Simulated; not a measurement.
**W4SiS8: geometry relaxation (part 1 of 3)**

W4SiS8 (slab, 13 atoms in the cell), computed with DFT PBE+D3(BJ), scalar-relativistic, plane waves, PAW, PAW set soft_1, spin-polarised.

The input holds or restrains some coordinates. Forces given for the steps count only the free coordinates. Figures and captions count atoms from 1; the log counts them from 0 in places.

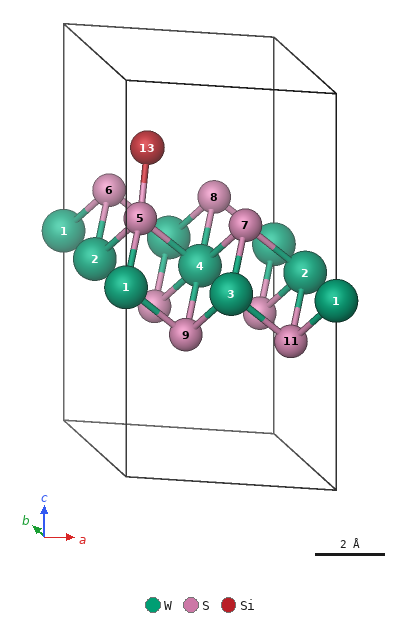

Fig. 1: The starting structure (ball-and-stick view of the cell of the calculation, with the vacuum cut short, seen slightly off an axis; atoms are numbered from 1 in the order of the input). An atom can appear more than once, as a periodic image. Near neighbours in the periodic cell (some may lie outside the picture): W has 6 S at 2.43 Å; S has 1 Si at 2.11 Å and 3 W at 2.43 Å; S has 3 W at 2.43 Å; Si has 1 S at 2.11 Å.

### Input
```yaml
crystal:
  lattice:
    - [6.3373531497, -1.0e-10, 0.0]
    - [-3.1686765748, 5.4883088204, 0.0]
    - [0.0, 0.0, 18.685733486]
  atoms:
    - { symbol: W, position: [0.0, 0.0, 0.2993121328] }
    - { symbol: W, position: [0.0, 0.5, 0.2993121328] }
    - { symbol: W, position: [0.5, 0.0, 0.2993121328] }
    - { symbol: W, position: [0.5, 0.5, 0.2993121328] }
    - { symbol: S, position: [0.1666666667, 0.3333333333, 0.3845572073] }
    - { symbol: S, position: [0.1666666667, 0.8333333333, 0.3845572073] }
    - { symbol: S, position: [0.6666666667, 0.3333333333, 0.3845572073] }
    - { symbol: S, position: [0.6666666667, 0.8333333333, 0.3845572073] }
    - { symbol: S, position: [0.3333333333, 0.1666666667, 0.2140670583] }
    - { symbol: S, position: [0.3333333333, 0.6666666667, 0.2140670583] }
    - { symbol: S, position: [0.8333333333, 0.1666666667, 0.2140670583] }
    - { symbol: S, position: [0.8333333333, 0.6666666667, 0.2140670583] }
    - { symbol: Si, position: [0.25, 0.5, 0.4865498524], spin: 2.0 }
basis:
  ecutwfc: 420
kpoints:
  mp_grid: { grid: [6, 6, 1] }
hamiltonian:
  xc: pbe
  pseudopotentials: { kind: paw, paw: { folder: soft_1 } }
  dispersion: d3bj
scf:
  occupations: { method: gaussian, width: 0.1 }
output:
  forces: true
  eigenvalues: true
  populations: true
  write_density: true
  write_potential: true
  elf: true
  volumetric_format: npy
magnetization:
  spin_polarized: true
relax:
  adjacent_minimum: "off"
  f_tol: 0.025
  max_steps: 16
  constraints:
    - { sites: [0, 1, 2, 3, 4, 5, 6, 7, 8, 9, 10, 11] }
    - { sites: [12], fix: xy }
efield:
  axis: 3
  dipole_correction: true
  ramp_width: 0.04
```

Launched with:
```bash
dft run input.yaml --threads 4 --pin off --max-ram 12288MiB --backend cpu --events-out ev --progress --plain --runs-dir out
```

### Output
```
Engine: dft, aarch64-unknown-linux-gnu
Pseudopotentials: kind: paw
Pseudopotential: W, paw, valence charge 14, recommended cutoff 420 eV (normal), [file]
Pseudopotential: S, paw, valence charge 6, recommended cutoff 420 eV (normal), [file]
Pseudopotential: Si, paw, valence charge 4, recommended cutoff 420 eV (normal), [file]
Functional definition: PBE
  parameter kappa = 0.804
  parameter beta = 0.06672455060314922
  exchange = pbe_x(kappa = kappa, mu = beta*pi^2/3)
  correlation = pbe_c(beta = beta)
Crystal: 13 atoms, lattice volume = 649.915 Å³
Basis set: ecut = 420 eV, 12747 PW (Γ), exchange–correlation on 90×90×250 points (8 copies of the dense FFT grid, shifted against one another)
Bands: 68, of which v1, the nominal top of the filled ones, is band 54 counted from 1 (53 counted from 0)
Symmetry: 2 space group operations
k-points: 13 of 36 (time reversal used)
Non-local potential: W, projectors of the file, l = 0: 3, l = 1: 2, l = 2: 2, l = 3: 1
Non-local potential: S, projectors of the file, l = 0: 2, l = 1: 2, l = 2: 1
Non-local potential: Si, projectors of the file, l = 0: 2, l = 1: 2, l = 2: 1
PAW form: soft (Blöchl's): semilocal exchange-correlation on the pseudo side does not see the compensation charge
PAW one-centre angular grid: W, 590 points (default); XC on 64 Gauss nodes
PAW one-centre angular grid: S, 110 points (default); XC on 64 Gauss nodes
PAW one-centre angular grid: Si, 110 points (default); XC on 64 Gauss nodes
Initial density: superposition of atomic densities (neutral atoms: chi_scale 0, normalization atom)
Starting moments: Σ|m| = 2 μB on 1 of 13 sites
Initial wavefunctions: pseudopotential atomic-orbital guess
Functional: x = pbe(κ = 0.804, μ = 0.2195149727645171), c = pbe(β = 0.06672455060314922)
SCF iter   1: F=—  HF=-49405.203343 eV  |F-HF|=—  |Δ(HF+E_count)|=         —  Δρ=1.48e-2 (↑1.48e-2 ↓1.36e-2)  dr2=8.87e0  dr2_m=1.35e-1  M=0.567 μB ∫|m|=0.791 μB  β_m=0.42  ethr=3.10e-3  p=-0.000 e·Å  D=-6.87e-7 V/Å  ΔV_dip=0.00 eV  dr2_dipole=1.07e0  V_vac-E_F(+/−)=5.81/5.81 eV  ⟨swp⟩=9.8  Hψ=9684  notcnv=0
Mixer restart at iter 1: flushing history
efield: sawtooth ramp at fractional position 0.8303 (placed from the atoms, in the widest stretch of the axis that holds none; the zero of the levels goes with the place), width 0.0400; the density the first Hamiltonian is built on has a dipole p = -0.000 e·Å; the dipole correction subtracts the counter field D = -6.87e-7 V/Å, which shifts the + side's vacuum level by +0.00 eV against the − side's; the planar-averaged density in the ramp window peaks in size at 4.6e-7 e/Å³
preconditioner: auto → LDOS  [metal: Δε(μ)=0.003 eV  Ē_g=8.365 eV  σ=0.100 eV  W_gap=0.02  n_scr=84 (ndim 8)  ℏωp=12.7 eV  f_vac=0.587  D(μ)=7.54/eV (n_scr^D=38)]
spin=Collinear: LDOS preconditioning applied to the charge; magnetization (m = ρ↑ − ρ↓) channel mixes plain (no charge-response kernel on spin).
SCF iter   2: F=—  HF=-49404.165446 eV  |F-HF|=—  |Δ(HF+E_count)|=    1.04e0  Δρ=9.66e-3 (↑9.66e-3 ↓9.06e-3)  dr2=3.70e0  dr2_m=4.89e-2  M=0.535 μB ∫|m|=0.774 μB  β_m=0.53  ethr=3.10e-3  p=0.025 e·Å  D=7.04e-3 V/Å  ΔV_dip=-0.13 eV  dr2_dipole=5.39e-1  V_vac-E_F(+/−)=5.27/5.40 eV  ⟨swp⟩=3.0  Hψ=2956  notcnv=0  defer=165
density mixer auto → msr1: a metal under ldos (density of states about μ 0.90 of a free-electron gas's, 84 screened modes)
SCF iter   3: F=—  HF=-49403.610887 eV  |F-HF|=—  |Δ(HF+E_count)|=   5.55e-1  Δρ=2.17e-3 (↑2.17e-3 ↓2.15e-3)  dr2=1.37e-1  dr2_m=1.67e-3  M=0.412 μB ∫|m|=0.654 μB  β_m=0.61  ethr=3.10e-3  p=0.128 e·Å  D=3.55e-2 V/Å  ΔV_dip=-0.66 eV  dr2_dipole=5.81e-3  V_vac-E_F(+/−)=4.34/5.00 eV  ⟨swp⟩=2.9  Hψ=2863  notcnv=0  defer=165
SCF iter   4: F=—  HF=-49403.622461 eV  |F-HF|=—  |Δ(HF+E_count)|=         —  Δρ=6.98e-4 (↑6.91e-4 ↓6.98e-4)  dr2=1.16e-2  dr2_m=6.54e-4  M=0.329 μB ∫|m|=0.535 μB  β_m=0.61  ethr=1.27e-4  p=0.146 e·Å  D=4.08e-2 V/Å  ΔV_dip=-0.76 eV  dr2_dipole=1.19e-4  V_vac-E_F(+/−)=4.22/4.98 eV  ⟨swp⟩=2.2  Hψ=3044  notcnv=0  defer=161
SCF iter   5: F=—  HF=-49403.622864 eV  |F-HF|=—  |Δ(HF+E_count)|=   4.03e-4  Δρ=3.10e-4 (↑2.94e-4 ↓3.10e-4)  dr2=1.88e-3  dr2_m=1.77e-4  M=0.332 μB ∫|m|=0.529 μB  β_m=0.80  ethr=1.07e-5  p=0.148 e·Å  D=4.11e-2 V/Å  ΔV_dip=-0.77 eV  dr2_dipole=3.37e-4  V_vac-E_F(+/−)=4.22/4.99 eV  ⟨swp⟩=2.3  Hψ=3009  notcnv=0  defer=161
SCF iter   6: F=—  HF=-49403.623575 eV  |F-HF|=—  |Δ(HF+E_count)|=   7.11e-4  Δρ=1.09e-4 (↑1.09e-4 ↓1.00e-4)  dr2=4.70e-4  dr2_m=2.53e-5  M=0.334 μB ∫|m|=0.523 μB  β_m=0.74  ethr=1.74e-6  p=0.143 e·Å  D=3.98e-2 V/Å  ΔV_dip=-0.74 eV  dr2_dipole=1.15e-5  V_vac-E_F(+/−)=4.25/4.99 eV  ⟨swp⟩=2.2  Hψ=2662  notcnv=0  defer=163
SCF iter   7: F=—  HF=-49403.623596 eV  |F-HF|=—  |Δ(HF+E_count)|=   2.15e-5  Δρ=4.30e-5 (↑4.30e-5 ↓3.98e-5)  dr2=2.44e-5  dr2_m=7.05e-6  M=0.335 μB ∫|m|=0.521 μB  β_m=0.86  ethr=4.36e-7  p=0.142 e·Å  D=3.96e-2 V/Å  ΔV_dip=-0.74 eV  dr2_dipole=1.45e-6  V_vac-E_F(+/−)=4.25/4.99 eV  ⟨swp⟩=2.0  Hψ=2674  notcnv=0  defer=163
SCF iter   8: F=—  HF=-49403.623627 eV  |F-HF|=—  |Δ(HF+E_count)|=   3.05e-5  Δρ=2.38e-5 (↑2.38e-5 ↓2.08e-5)  dr2=1.90e-5  dr2_m=1.22e-6  M=0.335 μB ∫|m|=0.521 μB  β_m=0.72  ethr=2.26e-8  p=0.142 e·Å  D=3.96e-2 V/Å  ΔV_dip=-0.74 eV  dr2_dipole=6.04e-8  V_vac-E_F(+/−)=4.25/4.99 eV  ⟨swp⟩=3.0  Hψ=3990  notcnv=0  defer=165
SCF iter   9: F=—  HF=-49403.623627 eV  |F-HF|=—  |Δ(HF+E_count)|=   7.80e-8  Δρ=1.22e-5 (↑1.22e-5 ↓9.79e-6)  dr2=1.22e-6  dr2_m=5.33e-7  M=0.336 μB ∫|m|=0.522 μB  β_m=0.86  ethr=1.76e-8  p=0.142 e·Å  D=3.96e-2 V/Å  ΔV_dip=-0.74 eV  dr2_dipole=5.15e-8  V_vac-E_F(+/−)=4.25/4.99 eV  ⟨swp⟩=2.2  Hψ=2560  notcnv=0  defer=165
SCF iter  10: F=—  HF=-49403.623629 eV  |F-HF|=—  |Δ(HF+E_count)|=   2.50e-6  Δρ=5.43e-6 (↑5.43e-6 ↓5.43e-6)  dr2=5.11e-7  dr2_m=1.28e-7  M=0.337 μB ∫|m|=0.523 μB  β_m=0.80  ethr=1.13e-9  p=0.142 e·Å  D=3.95e-2 V/Å  ΔV_dip=-0.74 eV  dr2_dipole=1.68e-9  V_vac-E_F(+/−)=4.25/4.99 eV  ⟨swp⟩=3.2  Hψ=4001  notcnv=0  defer=165
SCF iter  11: F=—  HF=-49403.623630 eV  |F-HF|=—  |Δ(HF+E_count)|=   4.65e-7  Δρ=3.11e-6 (↑3.11e-6 ↓2.86e-6)  dr2=5.57e-8  dr2_m=4.70e-8  M=0.337 μB ∫|m|=0.524 μB  β_m=0.90  ethr=4.73e-10  p=0.142 e·Å  D=3.95e-2 V/Å  ΔV_dip=-0.74 eV  dr2_dipole=6.65e-10  V_vac-E_F(+/−)=4.25/4.99 eV  ⟨swp⟩=21.9  Hψ=18579  notcnv=0
SCF iter  12: F=—  HF=-49403.623630 eV  |F-HF|=—  |Δ(HF+E_count)|=   3.91e-7  Δρ=2.98e-6 (↑2.98e-6 ↓1.79e-6)  dr2=1.59e-7  dr2_m=2.91e-8  M=0.338 μB ∫|m|=0.525 μB  β_m=0.95  ethr=5.16e-11  p=0.142 e·Å  D=3.95e-2 V/Å  ΔV_dip=-0.74 eV  dr2_dipole=2.45e-8  V_vac-E_F(+/−)=4.25/4.99 eV  ⟨swp⟩=12.6  Hψ=14465  notcnv=0
SCF iter  13: F=-49403.623630 eV  HF=-49403.623630 eV  |F-HF|=1.16e-8  |Δ(HF+E_count)|=   2.89e-7  Δρ=1.47e-6 (↑1.47e-6 ↓1.18e-6)  dr2=3.71e-8  dr2_m=8.38e-9  M=0.339 μB ∫|m|=0.527 μB  ethr=5.16e-11  p=0.142 e·Å  D=3.95e-2 V/Å  ΔV_dip=-0.74 eV  dr2_dipole=5.49e-9  V_vac-E_F(+/−)=4.25/4.99 eV  ⟨swp⟩=13.9  Hψ=15418  notcnv=0
SCF 1 converged in 13 iterations: F = -49403.623630 eV  dr2 = 3.71e-8
  greatest PAW one-centre occupation: 0.999 electrons in one spin orbital (limit 2), on the W atom at site 2 (counted from 0), in its partial waves of l = 0
relax step   1: F+E_penalty+E_count = -49403.62363036 eV  Δ(F+E_penalty+E_count) = +0.000e0 eV  max|allowed force component| = 2.533e-1 eV/Å  Δτ_max = 0.0000 Å  (13 SCF iters, dr2 threshold 1.56e-5 eV, accepted)
Initial density: handed on by an earlier stage of this run
Starting moments: Σ|m| = 2 μB on 1 of 13 sites; this step starts from the density that it was given
Initial wavefunctions: those handed on with the density
iter 1 solved again at ethr=3.02e-7 eV; its pass at ethr=3.10e-3 eV (dr2=3.26e-4 eV) is discarded
```

Cost: a run of the PBE+D3(BJ) relaxation behind this (13 atoms in its input) took 2.6 min on 4 threads of Arm Neoverse V2, with a peak memory of 1.8 GiB. The host was shared with other jobs. The program was a development build.
